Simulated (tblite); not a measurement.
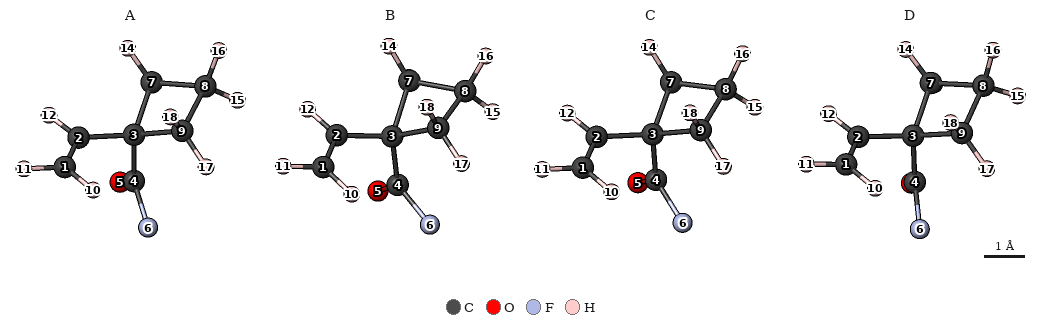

4 geometries from one relaxation of C7H9FO, in shuffled order. The picture is a ball-and-stick view, seen from a free direction.

All numbers below come from GFN2-xTB geometry optimisation, gas phase in tblite. 

**Put them in the order of the run, from the start to the converged end.**

B, C, A, D. They are steps 0, 24, 35, 71, at +48.3 kJ/mol, +5.35 kJ/mol, +2.27 kJ/mol relative to the last. The F atom moves most after the best rigid fit: 0.82 Å. Largest moves by element: F 0.82 Å, H 0.44 Å, O 0.40 Å, C 0.20 Å. Among the contacts that change: C–C 1.586 → 1.496 Å, C–C 1.577 → 1.540 Å, C–C 1.356 → 1.320 Å, C–O 1.210 → 1.180 Å. Among the angles between lasting bonds that change: C–C–C 112.3° → 117.2°, C–C–H 119.1° → 114.6°, C–C–C 117.4° → 113.3°. Groups turn about C–C by about 35°. After 71 geometry steps the energy has fallen by 48.3 kJ/mol.

Cost: the GFN2-xTB geometry optimisation behind this (18 atoms in its input) took 0.39 s on one thread of Arm Neoverse V2, with a peak memory of 0.18 GiB. The host was shared with other jobs.
